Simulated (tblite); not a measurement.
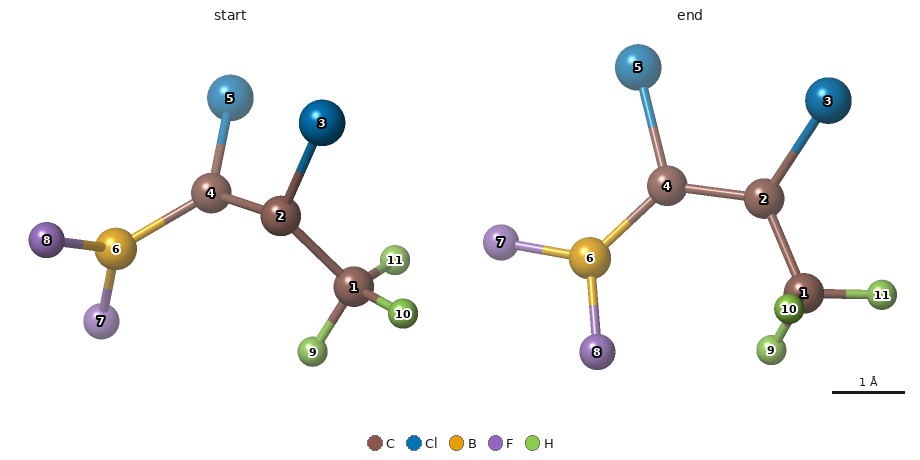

The structure of C3H3BCl2F2 (charge −1, multiplicity 2) before (left) and after (right) a relaxation, at one scale.

A ball-and-stick model, seen at a tilt.

Computed with GFN2-xTB geometry optimisation, gas phase in tblite. 

### Describe what moved and what it gained.

Over 110 geometry steps the energy falls by 1.825 eV. The largest move after the best rigid fit is that of F8, 2.12 Å. Largest moves by element: F 2.12 Å, Cl 1.23 Å, H 1.13 Å, C 0.82 Å, B 0.24 Å. Some distances before and after: Cl3–Cl5 3.392 → 3.126 Å, B6–F7 1.445 → 1.370 Å, B6–F8 1.440 → 1.375 Å, C2–C4 1.464 → 1.402 Å. Among the angles between lasting bonds that change: C1–C2–C4 110.6° → 122.7°, C2–C4–B6 119.3° → 129.1°, F7–B6–F8 119.3° → 110.3°. Groups turn about C4–B6 by about 65°.

Run time: the GFN2-xTB geometry optimisation behind this (11 atoms in its input) needed 2.5 s of wall time on one thread of Intel Xeon at 2.5 GHz, with a peak memory of 0.18 GiB. The host was shared, so the time is rough.
